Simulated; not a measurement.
**A ladder of methods for BH2ClO (SMILES OBCl)**

BH2ClO has 5 atoms, charge 0, and is taken as a singlet. SMILES: `OBCl`. The shape was relaxed beforehand at B3LYP/def2-SVP. This is one conformer, not always the lowest.

```xyz
5

O    -0.8622   -0.6203   -0.0035
B     0.3798   -0.1359    0.1371
Cl    0.7927    1.5090   -0.3995
H    -1.4861   -0.0013   -0.4096
H     1.2257   -0.8252    0.6341
```

Each level gives the dissociation energy of the B2–O1 bond into doublet BHCl and doublet OH (shapes relaxed at B3LYP/def2-SVP, no zero-point term) (eV). The values are calculated.

| level | kind | program | value (eV) | CPU time (all runs) |
| --- | --- | --- | --- | --- |
| HF/def2-TZVPP | Hartree–Fock | unnamed code | 5.15 | 1.4 s |
| PBE/def2-TZVPP | GGA | unnamed code | 6.71 | 3.1 s |
| r2SCAN/def2-TZVPP | meta-GGA | unnamed code | 6.51 | 6.5 s |
| B3LYP/def2-TZVPP | global hybrid | unnamed code | 6.54 | 3.6 s |
| PBE0-D4/def2-TZVPP | global hybrid | unnamed code | 6.61 | 3.4 s |
| wB97M-V/def2-TZVPP | range-separated hybrid | unnamed code | 6.82 | 13 s |
| MP2/def2-TZVPP | perturbation theory | unnamed code | 6.96 | 1.9 s |

The values span 5.15 to 6.96 eV. Hartree–Fock misses the correlation of the electron pair that is broken and comes out low. Measured bond enthalpies also hold zero-point and thermal terms, a few tenths of an eV less. Times are those of the runs behind each value, whatever else they computed, on shared processors: orders of magnitude only.

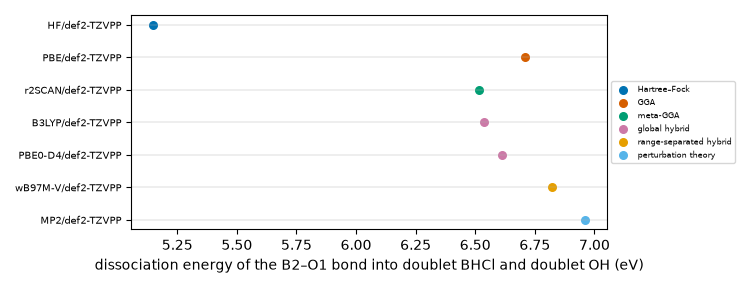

The values of the table, level by level.

Hardware used for the timed run behind this: one thread of Arm Neoverse V2. The host was shared, and the program was a development build.
